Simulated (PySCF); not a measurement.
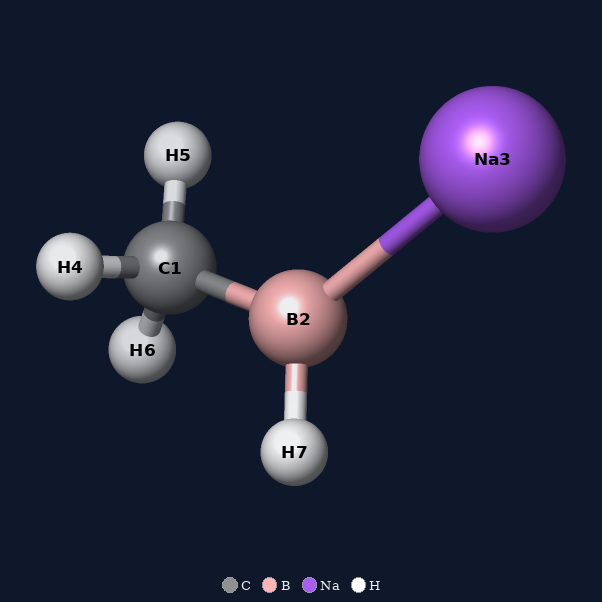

Atoms carry their numbers in the input. The computed structure is the end point of a PBE0-D4/def2-TZVP optimisation. No frequency run is at hand to confirm it as a minimum.

What are the angles B2–C1–H4, B2–C1–H5, B2–C1–H6, H4–C1–H5, H4–C1–H6, H5–C1–H6, C1–B2–Na3, C1–B2–H7, Na3–B2–H7?

```json
{"angle": "B2–C1–H4", "degrees": "102.4"}
{"angle": "B2–C1–H5", "degrees": "117.7"}
{"angle": "B2–C1–H6", "degrees": "114.3"}
{"angle": "H4–C1–H5", "degrees": "106.6"}
{"angle": "H4–C1–H6", "degrees": "105.0"}
{"angle": "H5–C1–H6", "degrees": "109.4"}
{"angle": "C1–B2–Na3", "degrees": "128.5"}
{"angle": "C1–B2–H7", "degrees": "113.2"}
{"angle": "Na3–B2–H7", "degrees": "118.2"}
```

The PBE0-D4/def2-TZVP run behind this (7 atoms in its input) took 59 s of wall time on 2 threads of Arm Neoverse V1. The host was shared with other jobs, which can slow a run.
